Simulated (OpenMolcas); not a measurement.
# Single-point calculation, with input and output: AlH₂Cl (charge +1)

- system: AlH₂Cl, charge +1, multiplicity 2
- method: CASPT2/STO-3G (OpenMolcas 26.06)

The geometry is that of the parent species in another charge or spin state. The geometry comes from this level: GFN2-xTB.

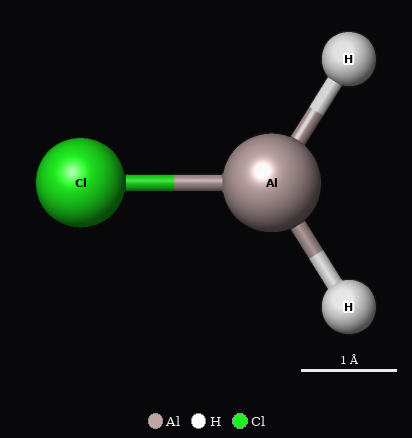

**Figure 1.** The input geometry (ball-and-stick view, seen on its broad side). Sticks mark near contacts. Bond lengths as drawn: Al–Cl 2.01 Å and Al–H 1.54 Å.

### Input
```
* AlClH2 CASPT2

&gateway
 baslib
 $CurrDir
 coord
 geom.xyz
 basis
 STO-3G
 group
 NoSym

&seward

&rasscf
 fileorb
 $CurrDir/step2.RasOrb
 spin
 2
 nactel
 3 0 0
 inactive
 14
 ras2
 3
 orblisting
 Nothing

&caspt2
 imaginary
 0.1
 frozen
 10
```

### File geom.xyz
```
4

Al     0.049780     0.082930    -0.002200
H      1.587020     0.109500     0.013310
H     -0.651090     1.451440    -0.019500
Cl    -0.985710    -1.643880     0.008400
```

Run as:
```bash
export MOLCAS_MEM=1860
pymolcas step3.input > step3.log
```

### The program's output
```
--- Start Module: gateway ---

                                              &GATEWAY

                       available to each process: 1.9 GB of memory, 1 thread

 Basis Set     1 Label: AL.STO-3G
 Basis set is read from library:.
 basistype.tbl is not found

 Basis Set     2 Label: H.STO-3G
 Basis set is read from library:.
 basistype.tbl is not found

 Basis Set     3 Label: CL.STO-3G
 Basis set is read from library:.
 basistype.tbl is not found

++    Symmetry information:
      ---------------------

                    Character Table for C1

                             E
                    a        1  x, y, xy, Rz, z, xz, Ry, yz, Rx, I
--

++    Basis set information:
      ----------------------

      Basis set label: AL.STO-3G.........

      Electronic valence basis set:
      ------------------
      Associated Effective Charge  13.000000 au
      Associated Actual Charge     13.000000 au
      Nuclear Model: Point charge

      Shell  nPrim  nBasis  Cartesian Spherical Contaminant
         s       9       3        X
         p       6       2        X

      Basis set label: H.STO-3G.........

      Electronic valence basis set:
      ------------------
      Associated Effective Charge   1.000000 au
      Associated Actual Charge      1.000000 au
      Nuclear Model: Point charge

      Shell  nPrim  nBasis  Cartesian Spherical Contaminant
         s       3       1        X

      Basis set label: CL.STO-3G.........

      Electronic valence basis set:
      ------------------
      Associated Effective Charge  17.000000 au
      Associated Actual Charge     17.000000 au
      Nuclear Model: Point charge

      Shell  nPrim  nBasis  Cartesian Spherical Contaminant
         s       9       3        X
         p       6       2        X
--

++    Molecular structure info:
      -------------------------

                    ************************************************
                    **** Cartesian Coordinates / bohr, angstrom ****
                    ************************************************

     Center  Label                x              y              z                     x              y              z
        1      AL1              0.094071       0.156715      -0.004157              0.049780       0.082930      -0.002200
        2      H2               2.999033       0.206925       0.025152              1.587020       0.109500       0.013310
        3      H3              -1.230382       2.742824      -0.036850             -0.651090       1.451440      -0.019500
        4      CL4             -1.862722      -3.106483       0.015874             -0.985710      -1.643880       0.008400

                    ***************************************
                    *    InterNuclear Distances / bohr    *
                    ***************************************

               1 AL1           2 H2            3 H3            4 CL4
    1 AL1      0.000000
    2 H2       2.905544        0.000000
    3 H3       2.905719        4.931793        0.000000
    4 CL4      3.804983        5.883487        5.883624        0.000000

                    *******************************************
                    *    InterNuclear Distances / angstrom    *
                    *******************************************

               1 AL1           2 H2            3 H3            4 CL4
    1 AL1      0.000000
    2 H2       1.537548        0.000000
    3 H3       1.537640        2.609792        0.000000
    4 CL4      2.013511        3.113407        3.113480        0.000000

                    **************************************
                    *    Valence Bond Angles / degree    *
                    **************************************
                          Atom centers                 Phi
                      2 H2       1 AL1      3 H3       116.13
--

            Nuclear Potential Energy             73.01144926 au

--- Stop Module: gateway /rc=_RC_ALL_IS_WELL_ ---

--- Start Module: seward ---

                                              &SEWARD

                       available to each process: 1.9 GB of memory, 1 thread

               SEWARD will generate:
                  Multipole Moment integrals up to order  2
                  Kinetic Energy integrals
                  Nuclear Attraction integrals (point charge)
                  One-Electron Hamiltonian integrals
                  Velocity integrals
                  Orbital angular momentum around ( -0.9508  -1.5857   0.0067 )
                  Velocity quadrupole around ( -0.9508  -1.5857   0.0067 )
                  Two-Electron Repulsion integrals

                   Integrals are discarded if absolute value <: 1.00E-14
                   Integral cutoff threshold is set to       <: 1.00E-16

            Nuclear Potential Energy             73.01144926 au

      Basis set specifications :
      Symmetry species         a
      Basis functions           20

--- Stop Module: seward /rc=_RC_ALL_IS_WELL_ ---

--- Start Module: rasscf ---

                                              &RASSCF

                       available to each process: 1.9 GB of memory, 1 thread

      Header of the ONEINT file:
      --------------------------

      OrdInt status: non-squared

      Cartesian coordinates in angstrom:
      -----------------------------------------------------
      No.  Label        X            Y            Z
      -----------------------------------------------------
       1   AL1        0.04978000   0.08293000  -0.00220000
       2   H2         1.58702000   0.10950000   0.01331000
       3   H3        -0.65109000   1.45144000  -0.01950000
       4   CL4       -0.98571000  -1.64388000   0.00840000
      -----------------------------------------------------
      Nuclear repulsion energy =   73.01144926

++    Wave function specifications:
      -----------------------------

      Number of closed shell electrons          28
      Number of electrons in active shells       3
      Max number of holes in RAS1 space          0
      Max nr of electrons in RAS3 space          0
      Number of inactive orbitals               14
      Number of active orbitals                  3
      Number of secondary orbitals               3
      Spin quantum number                      0.5
      State symmetry                             1
--

++    Orbital specifications:
      -----------------------

      Symmetry species                           1
                                                 a
      Frozen orbitals                            0
      Inactive orbitals                         14
      Active orbitals                            3
      RAS1 orbitals                              0
      RAS2 orbitals                              3
      RAS3 orbitals                              0
      Secondary orbitals                         3
      Deleted orbitals                           0
      Number of basis functions                 20
--

++    CI expansion specifications:
      ----------------------------

      Number of CSFs                             8
      Number of determinants                     9
      Number of root(s) required                 1
      Root chosen for geometry opt.              1
      CI root used                               1

      highest root included in the CI            1
      max. size of the explicit Hamiltonian      8
--

++    Optimization specifications:
      ----------------------------

      RASSCF algorithm: Conventional
      Maximum number of macro iterations       200
      Maximum number of SX iterations          100
      Threshold for RASSCF energy            1.000E-08
      Threshold for max MO rotation          1.000E-01
      Threshold for max BLB element          1.000E-04
      Level shift parameter                  5.000E-01
      Make Quasi-Newton update
--

      The MO-coefficients are taken from the file:
      step2.RasOrb
      Title: RASSCF average (pseudo-natural) orbitals

      Total molecular charge    1.00

      ************************************************************************************************************************
      *                                            Wave function control section                                             *
      ************************************************************************************************************************

                                         RASSCF iterations: Energy and convergence statistics
                                         ----------------------------------------------------

          iter iter root      energy       change     param      element    value   shift minimum  type update hh:mm:ss
 Nr of preliminary CI iterations:   1
        1   1    3    1  -694.51293368    0.00E+00  -5.97E-06   14  18 1  3.18E-06   0.41   0.00    SX    NO    0:00:00
        2   1    3    1  -694.51293368   -4.76E-11  -3.20E-06   14  18 1  1.96E-06   0.41   0.00    SX    NO    0:00:00
        3   1    3    1  -694.51293368   -1.66E-11   1.92E-06   14  18 1  1.24E-06   0.41   0.00    SX    NO    0:00:00
        4   1    2    1  -694.51293368   -8.64E-12   1.49E-06   12  20 1 -8.52E-07   0.41   0.00    SX    NO    0:00:00
      Convergence after  4 iterations
        5   1    2    1  -694.51293368   -3.64E-12   1.49E-06   12  20 1 -7.17E-07   0.41   0.00    SX    NO    0:00:00

      ************************************************************************************************************************
                                                      Wave function printout:
                       occupation of active orbitals, and spin coupling of open shells (u,d: Spin up or down)
      ************************************************************************************************************************

      Note: transformation to natural orbitals
      has been made, which may change the order of the CSFs.

      printout of CI-coefficients larger than  0.05 for root  1
      energy=    -694.512934
      conf/sym  111     Coeff  Weight
             1  2u0  -0.97916 0.95875
             4  udu   0.15848 0.02511
             6  uud   0.09150 0.00837
             8  0u2  -0.08809 0.00776

      Natural orbitals and occupation numbers for root  1
      sym 1:   1.950993   1.000000   0.049007

      ************************************************************************************************************************
      *                                                    Final results                                                     *
      ************************************************************************************************************************

++    Final optimization conditions:
      ------------------------------

      Average CI energy                            -694.51293368
      RASSCF energy for state  1                   -694.51293368
      Super-CI energy                                -0.00000000
      RASSCF energy change                           -0.00000000
      Max change in MO coefficients              -1.000E-06
      Max non-diagonal density matrix element     1.494E-06
      Maximum BLB matrix element                 -7.165E-07
      (orbital pair  12,  20 in symmetry   1)
      Norm of electronic gradient            1.432E-06
--

      Final state energy(ies):
      ------------------------

::    RASSCF root number  1 Total energy:   -694.51293368
      Von Neumann Entropy (Root   1) =  0.66603

      Mulliken population analysis for root number:  1
      -----------------------------------------------

++    Molecular charges:
      ------------------

      Mulliken charges per centre
      ---------------------------

                AL1     H2      H3      CL4
      Total   11.8261  0.9461  0.9460 17.2818

      N-E      1.1739  0.0539  0.0540 -0.2818

      Total electronic charge=   31.000000

      Total            charge=    1.000000
--

      Expectation values of various properties for root number:  1
      -----------------------------------------------------------

++    Molecular properties:
      ---------------------

      Charge (e):
                      =    1.0000
      Dipole Moment (debye):
      Origin of the operator (angstrom)=   -0.5031   -0.8391    0.0036
                   X=  4.0892E+00               Y=  6.8208E+00               Z= -4.5105E-02           Total=  7.9528E+00
      Center of Charge (angstrom)
                     X=    0.34823614               Y=    0.58095135               Z=   -0.00582411
      Quadrupole Moment (debye*angstrom):
      Origin of the operator (angstrom)=   -0.5031   -0.8391    0.0036
                  XX= -1.7120E+01              XY=  1.9213E+00              XZ= -9.3907E-03              YY= -1.5065E+01
                  YZ= -2.9696E-02              ZZ= -1.8845E+01
      In traceless form (debye*angstrom)
                  XX= -1.6516E-01              XY=  2.8819E+00              XZ= -1.4086E-02              YY=  2.9174E+00
                  YZ= -4.4544E-02              ZZ= -2.7522E+00
--

      Mulliken spin population analysis for root number:  1
      ---------------------------------------------------

++    Molecular charges:
      ------------------

      Mulliken spin population per centre
      ---------------------------

                AL1     H2      H3      CL4
      Total   -0.0363  0.4798  0.4800  0.0765

      Total electronic spin=    1.000000
--

      Average orbitals are written to the RASORB file
      Natural orbitals for root   1 are written to the RASORB.1 file
      Spin density orbitals for root   1 are written to the SPDORB.1 file

--- Stop Module: rasscf /rc=_RC_ALL_IS_WELL_ ---

--- Start Module: caspt2 ---

                                              &CASPT2

                       available to each process: 1.9 GB of memory, 1 thread

 ###############################################################################
 ###    WARNING: User changed nr of frozen orbitals.                         ###
 ###############################################################################

++    Wave function specifications:
      -----------------------------

      Number of closed shell electrons           8
      Number of electrons in active shells       3
      Max number of holes in RAS1 space          0
      Max number of electrons in RAS3 space      0
      Number of inactive orbitals                4
      Number of active orbitals                  3
      Number of secondary orbitals               3
      Spin quantum number                      0.5
      State symmetry                             1
      Number of CSFs                             8
      Number of CASSCF root(s) available         1
      CASPT2 state passed to geometry opt.       1
      A file JOBMIX will be created
      This is a CASSCF or RASSCF reference function
--

++    Orbital specifications:
      -----------------------

      Symmetry species                           1
                                                 a
      Frozen orbitals                           10
      Inactive orbitals                          4
      Active orbitals                            3
      Secondary orbitals                         3
      Deleted orbitals                           0
      Number of basis functions                 20
--

++    CASPT2 specifications:
      ----------------------

      Type of calculation                        SS-CASPT2
      Fock operator                              state-specific
      IPEA shift                                 0.25
      Real shift                                 0.00
      Imaginary shift                            0.10
      The input orbitals will be transformed to quasi-canonical
--

--------------------------------------------------------------------------------
 Estimated memory requirements:
  POLY3 :                   250248
  RHS:                      250803
  SIGMA :                   250864
  PRPCTL:                        0
 Available workspace:    232491018

++ CASPT2 computation for group   1

********************************************************************************
 Multi-State initialization phase begins for group   1
--------------------------------------------------------------------------------
********************************************************************************
 Compute H0 matrices for state    1
--------------------------------------------------------------------------------
--------------------------------------------------------------------------------
 H0 matrices have been computed.

********************************************************************************
  CASPT2 EQUATION SOLUTION
--------------------------------------------------------------------------------

  Total nr of CASPT2 parameters:
   Before reduction:         858
   After  reduction:         664

 Variance of |WF0>:       0.0413878863

 The contributions to the second order correlation energy in atomic units.
-----------------------------------------------------------------------------------------------------------------------------
  IT.      VJTU        VJTI        ATVX        AIVX        VJAI        BVAT        BJAT        BJAI        TOTAL       RNORM
-----------------------------------------------------------------------------------------------------------------------------
   1    -0.000577   -0.000621   -0.003152   -0.003070   -0.005625   -0.001329   -0.001250   -0.010621   -0.026245    0.002384
   2    -0.000585   -0.000630   -0.003168   -0.003099   -0.005646   -0.001344   -0.001264   -0.010665   -0.026399    0.000211
   3    -0.000584   -0.000630   -0.003167   -0.003098   -0.005644   -0.001344   -0.001264   -0.010662   -0.026393    0.000023
   4    -0.000584   -0.000630   -0.003166   -0.003098   -0.005644   -0.001344   -0.001264   -0.010661   -0.026392    0.000002
-----------------------------------------------------------------------------------------------------------------------------

  FINAL CASPT2 RESULT:

      Reference energy:        -694.5129336833
      E2 (Non-variational):      -0.0263921989
      Shift correction:          -0.0001572404
      E2 (Variational):          -0.0265494393
      Total energy:            -694.5394831226
      Residual norm:              0.0000001840
      Reference weight:           0.98162

      Contributions to the CASPT2 correlation energy
      Active & Virtual Only:         -0.0045107329
      One Inactive Excited:          -0.0049463446
      Two Inactive Excited:          -0.0169351215

++ Denominators, etc.
--------------------------------------------------------------------------------------------------------------
 Report on small energy denominators, large coefficients, and large energy contributions.
CASE  SYMM ACTIVE-MIX  NON-ACTIVE INDICES          DENOMINATOR     RHS VALUE       COEFFICIENT     CONTRIBUTION
VJTU     1  Mu1.0001  In1.012                       0.23897845     -0.00000153      0.00000631     -0.00000000
VJTU     1  Mu1.0001  In1.013                       0.17030724     -0.00305139      0.02151366     -0.00006565
VJTU     1  Mu1.0001  In1.014                       0.16053400      0.00000002     -0.00000008     -0.00000000
ATVX     1  Mu1.0004  Se1.020                       1.38513488      0.03584854     -0.02599046     -0.00093172
ATVX     1  Mu1.0006  Se1.020                       1.87644825     -0.05839995      0.03126575     -0.00182592
AIVX     1  Mu1.0002  In1.013 Se1.020               1.21198412      0.03196820     -0.02794230     -0.00089327
VJAIM    1  Mu1.0001  Se1.019 In1.013 In1.012       1.16047083      0.03719208     -0.03594145     -0.00133674
VJAIM    1  Mu1.0001  Se1.018 In1.014 In1.013       0.84262970     -0.02648264      0.03182106     -0.00084271
BJAIP    1  Se1.019 In1.012 Se1.019 In1.012         1.87182342      0.07089001     -0.03998391     -0.00283446
BJAIM    1  Se1.018 In1.012 Se1.018 In1.014         1.55398230     -0.04825545      0.03236123     -0.00156161
--

   (Skipping property calculation,
    use PROP keyword to activate)
--

  Total CASPT2 energies:
::    CASPT2 Root  1     Total energy:   -694.53948312

  A NEW JOBIPH FILE NAMED 'JOBMIX' IS PREPARED.
********************************************************************************
--- Stop Module: caspt2 /rc=_RC_ALL_IS_WELL_ ---

.##################.
.# Happy landing! #.
.##################.

    Timing: Wall=1.41 User=1.02 System=0.31
```

### Key numbers

| quantity | value |
| --- | --- |
| outcome | converged |
| total energy | −694.539483 hartree |
| CASSCF energy | −694.512934 hartree |
| basis functions | 20 |
| hardware | 1 thread of Arm Neoverse V2, 24 GiB of memory available, shared host |
| wall time | 1.6 s |
| peak memory | 0.37 GiB |
